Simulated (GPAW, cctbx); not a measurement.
# How the k-point mesh changes the density of BaZn

BaZn, cubic, space group Pm3̄m (No. 221), with a = 4.123 Å. Three structure factors of the conventional cell, by PBE in GPAW, with meshes from 2 × 2 × 2 to 6 × 6 × 6 at a cutoff of 450 eV. The cell and the atoms were relaxed with PBE first.

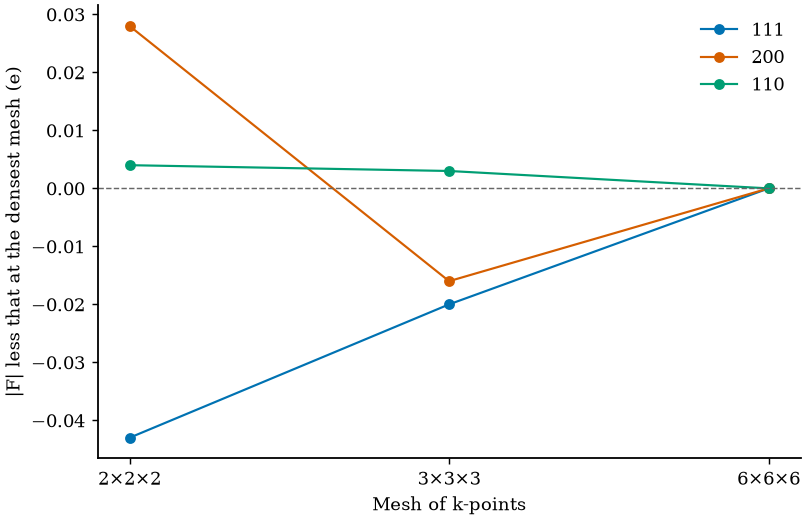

At 2 × 2 × 2 the worst of the three is off by 0.043 e from the last run. At 3 × 3 × 3, the last step before it, the difference is 0.020 e at most. Bonding changes these structure factors by 0.15, 0.12 and 0.09 e.

Unless a measurement is named, the values are calculated.

Wall times of the underlying runs (BaZn), on shared hosts:

| program | run | level | atoms | k-mesh | cutoff | hardware | runs | wall time |
| --- | --- | --- | --- | --- | --- | --- | --- | --- |
| GPAW | SCF and density | PBE | 2 | 6×6×6 | 450 eV | 4 MPI ranks of Arm Neoverse N1 | 1 | 10 s |
| cctbx | structure factors | – | – | – | – | 1 thread of Arm Neoverse N1 | 3 | 0.44 to 0.59 s each |
| GPAW | SCF and density | PBE | 2 | 2×2×2 | 450 eV | 4 MPI ranks of Arm Neoverse N1 | 1 | 8.2 s |
| GPAW | SCF and density | PBE | 2 | 3×3×3 | 450 eV | 4 MPI ranks of Arm Neoverse N1 | 1 | 7.7 s |

Each time is that of one step. Some steps read the files of earlier runs, which need not all be listed here.
